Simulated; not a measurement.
A series of calculations on CH6BF

### Relaxation

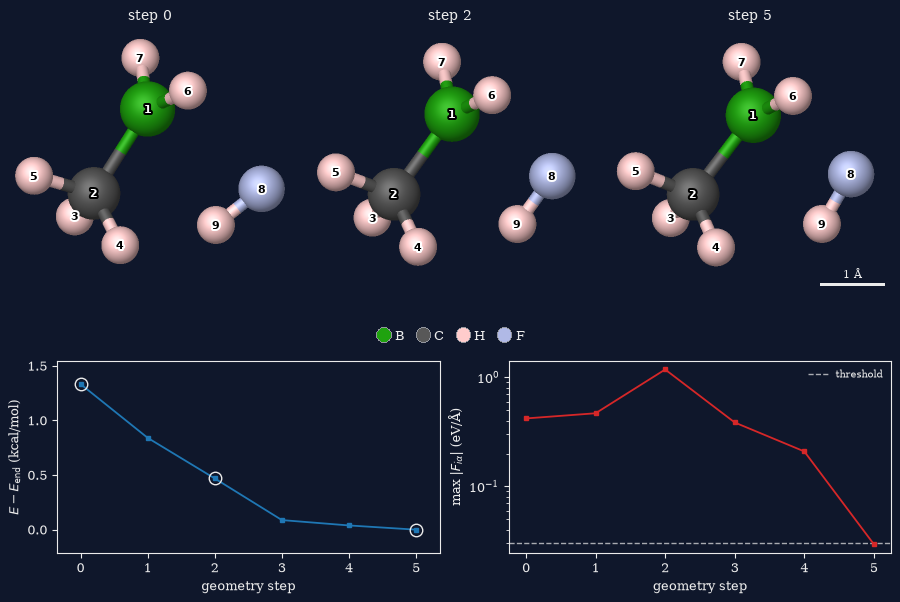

Frames of a relaxation of CH6BF, marked on the history of the run. The picture is a ball-and-stick view, seen at a tilt.

The run was meant to prepare an end point of a later path (reaction) calculation, from a guessed geometry; whether the relaxed structure still is that end point isn't judged here.

Level of theory: RKS PBE0-D4/def2-SVP.

The input:
```yaml
crystal:
  periodic: [false, false, false]
  atoms:
    - { symbol: B, position_ang: [0.031187, 0.162837, 0.245613] }
    - { symbol: C, position_ang: [0.03533, 0.202902, 1.830531] }
    - { symbol: H, position_ang: [-0.906787, -0.089505, 2.322688] }
    - { symbol: H, position_ang: [0.893027, -0.298983, 2.30359] }
    - { symbol: H, position_ang: [0.159459, 1.279205, 2.06943] }
    - { symbol: H, position_ang: [1.079526, 0.147821, -0.356241] }
    - { symbol: H, position_ang: [-1.000661, 0.312659, -0.367837] }
    - { symbol: F, position_ang: [-0.285318, -2.325958, 0.424406] }
    - { symbol: H, position_ang: [-0.362263, -2.008378, 1.287919] }
basis:
  gaussian: { orbitals: def2-SVP }
hamiltonian:
  xc: pbe0
  dispersion: d4
relax:
  f_tol: 0.03
  max_steps: 50
output:
  orbitals: {}
```

Launched with:
```bash
dft run input.yaml --threads 2 --pin off --max-ram 3072MiB --backend cpu --events-out ev --progress --plain --runs-dir out
```

**What happens along the run?**

The largest move after the best rigid fit is that of F8, 0.33 Å. By element the largest moves are F 0.33 Å, B 0.16 Å, H 0.14 Å, C 0.02 Å. Near-neighbour distances that change, for instance: B1–F8 2.515 → 2.052 Å, B1–C2 1.585 → 1.577 Å, F8–H9 0.923 → 0.927 Å. After 5 geometry steps the energy has fallen by 1.33 kcal/mol. The largest force component goes from 0.42 to 0.029 eV/Å. From step 0 to 2: F8 moves most (0.29 Å), energy −0.86 kcal/mol. From step 2 to 5: H9 moves most (0.07 Å), energy −0.47 kcal/mol.

Limits of the set-up: the start holds two separate molecules, 2.2 Å apart at their closest, whose relative position is a soft coordinate.

### Relaxation

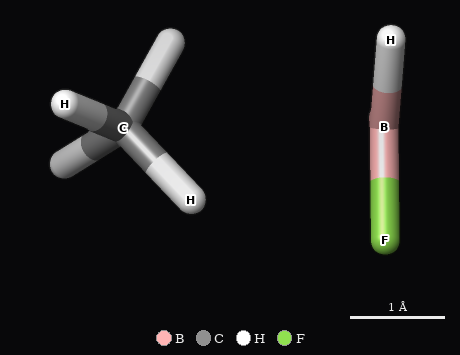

Starting structure of CH₆BF. Style: stick. Shown at a tilt.

The run was meant to prepare an end point of a later path (reaction) calculation, from a guessed geometry; whether the relaxed structure still is that end point isn't judged here.

These are results of RKS PBE0-D4/def2-SVP, not measurements.

Input
```yaml
crystal:
  periodic: [false, false, false]
  atoms:
    - { symbol: B, position_ang: [-0.03347, -0.345939, -0.465056] }
    - { symbol: C, position_ang: [-0.040855, -0.20768, 2.335066] }
    - { symbol: H, position_ang: [-0.957497, -0.11155, 2.931838] }
    - { symbol: H, position_ang: [0.821404, -0.366109, 2.996327] }
    - { symbol: H, position_ang: [0.114289, 0.720844, 1.766529] }
    - { symbol: H, position_ang: [1.088981, 0.098526, -0.534513] }
    - { symbol: H, position_ang: [-1.036484, 0.325518, -0.536576] }
    - { symbol: F, position_ang: [-0.173815, -1.657844, -0.390746] }
    - { symbol: H, position_ang: [-0.139053, -1.073166, 1.657231] }
basis:
  gaussian: { orbitals: def2-SVP }
hamiltonian:
  xc: pbe0
  dispersion: d4
relax:
  f_tol: 0.03
  max_steps: 50
output:
  orbitals: {}
```

Launched with:
```bash
dft run input.yaml --threads 2 --pin off --max-ram 3072MiB --backend cpu --events-out ev --progress --plain --runs-dir out
```

Question: Where does the relaxation end?

Answer: The atom that moves furthest after the best rigid fit is F8 (0.34 Å). By element the largest moves are F 0.34 Å, H 0.32 Å, B 0.27 Å, C 0.21 Å. The energy falls by 7.76 kJ/mol in 8 accepted moves (10 points after the start). Largest force component: 0.39 eV/Å at the start, 0.0022 eV/Å at the end. The line search rejected the trial steps at points 2, 9 of the run, counted from 0. The forces were under the threshold at step 7 (counted from 0), but the run went on from there. The run took 14 s on 2 threads of Arm Neoverse V1, with other jobs on the host, peak memory 0.14 GiB.

The structure at the end:

```xyz
9

B    -0.0349   -0.3443   -0.7364
C    -0.0395   -0.2110    2.5437
H    -0.9600   -0.0481    3.1193
H     0.8162   -0.2869    3.2273
H     0.1168    0.6394    1.8650
H     1.0892    0.1003   -0.7606
H    -1.0373    0.3316   -0.7412
F    -0.1775   -1.6549   -0.7276
H    -0.1296   -1.1434    1.9707
```

After the run, drawn alike:

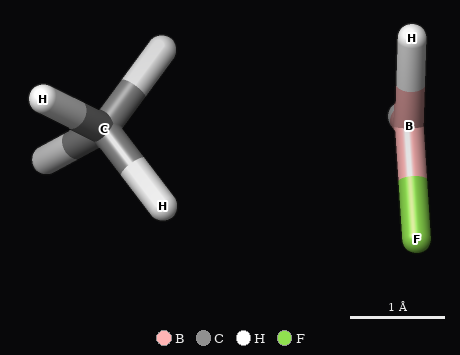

### Path

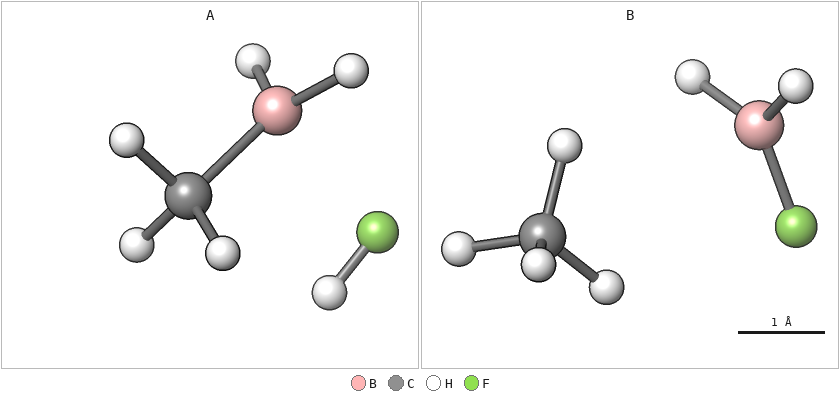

The two relaxed end points of a path for CH$_{6}$BF. Style: ball-and-stick. Shown from a free direction.

Level of theory: RKS PBE0-D4/def2-SVP.

Settings: 7 movable images; climbing image; force threshold 0.05 eV/Å; iteration limit 60.

Start:
```xyz
9

B     0.0079    0.0147    0.2858
C     0.0333    0.2069    1.8509
H    -0.9039   -0.0440    2.3763
H     0.8883   -0.2593    2.3677
H     0.1626    1.2975    1.9941
H     1.0539    0.0159   -0.3234
H    -1.0112    0.2557   -0.3223
F    -0.2354   -2.0223    0.3065
H    -0.3520   -2.0824    1.2246
```

End:
```xyz
9

B    -0.0600   -0.4449   -0.7306
C    -0.0191   -0.1305    2.5369
H    -0.9304    0.0716    3.1147
H     0.8452   -0.1757    3.2124
H     0.1344    0.6797    1.8102
H     1.0670   -0.0117   -0.7941
H    -1.0572    0.2380   -0.7596
F    -0.2124   -1.7517   -0.6474
H    -0.1240   -1.0923    2.0176
```

What barrier does the band find between them, and by what path?

Answer. Forward barrier 47.2 kJ/mol, backward barrier 185.8 kJ/mol, with image 2 at the top; the reaction energy is −138.6 kJ/mol. Breaking: B1–C2 (1.58 → 1.71 at the top → 3.28 Å), F8–H9 (0.93 → 1.14 at the top → 2.75 Å). Forming: B1–F8 (2.05 → 1.64 at the top → 1.32 Å), C2–H9 (2.40 → 1.42 at the top → 1.10 Å). The band converged in 20 iterations, with a climbing image at the top. At the top, the vibrational analysis gives one imaginary mode (1090i cm⁻¹), as a transition state must have.

Energies of the converged images:

```tsv
image	path (Å)	E (kJ/mol)
0	0.00	0.0
1	0.52	10.3
2	1.04	47.2
3	1.49	-32.7
4	1.95	-102.6
5	2.41	-128.4
6	2.87	-136.7
7	3.32	-138.4
8	3.77	-138.6
```

The geometry at the top of the path:

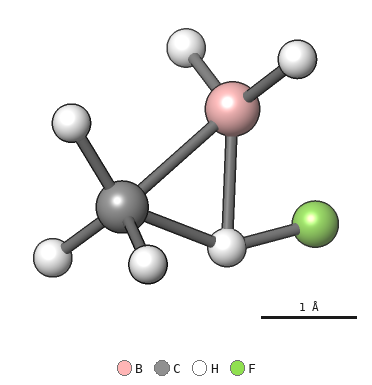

Cost: 2.5 min on 2 threads of Arm Neoverse V1 (shared host), peak memory 0.13 GiB.
